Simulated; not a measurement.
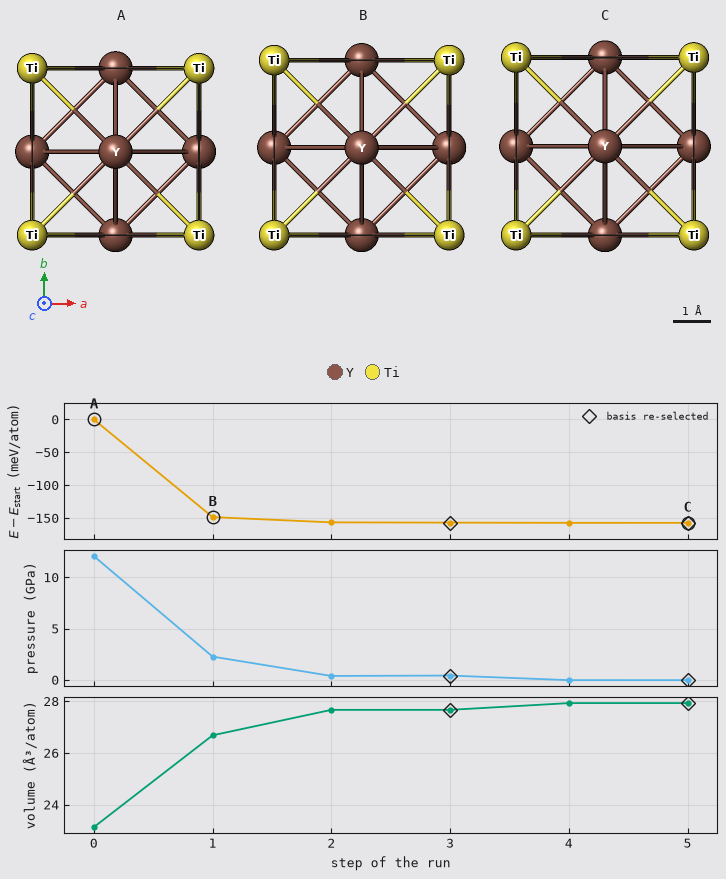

Frames of a relaxation of a crystal of Y$_{3}$Ti (built on the Cu3Au (L1_2)_221 type) (coarse preliminary run), marked on the history of the run. The picture is a ball-and-stick view of the cell of the calculation, seen along the c axis.

Case: Cu3Au (L1_2) type (Pm-3m, No. 221).

Theory: DFT PBE, scalar-relativistic, plane waves, PAW. (plane-wave cutoff 420 eV; k-point mesh 4 × 4 × 4; occupations gaussian; smearing width 0.1 eV; no spin polarisation; cell and atoms relaxed; force threshold 0.04 eV/Å; at most 70 steps)

> What happens along the run?

After 3 accepted moves (5 points after the start) the energy has fallen by 157 meV per atom. All forces vanish by symmetry, so only the cell relaxes. The pressure goes from 12.07 to −0.02 GPa. The SCF was repeated twice at an unchanged geometry on a basis and grid sized afresh for the cell, which shifted the energy by 0.4 meV per atom at most. The atoms keep their places relative to the cell (all moves are under 0.005 Å). The drawn cell changes as follows: a = b = c 4.523 → 4.816 Å (+6.5 %); the volume changes by +20.7 %. Near-neighbour distances that change, for instance: Y–Y 3.198 → 3.406 Å, Ti–Y 3.198 → 3.406 Å. The space group stays Pm-3m (No. 221). From step 0 to 1: volume +15.3 %, energy −148 meV per atom. From step 1 to 5: volume +4.7 %, energy −8.7 meV per atom.

Run time: the PBE cell relaxation behind this (4 atoms in its input) took 21 s of wall time on one thread of Arm Neoverse N1, with a peak memory of 0.37 GiB. Launch command: `dft run input.yaml --threads 1 --pin off --max-ram 2560MiB --backend cpu --events-out ev --progress --plain --runs-dir out`. The host was shared, so the time is rough. The program was a development build.
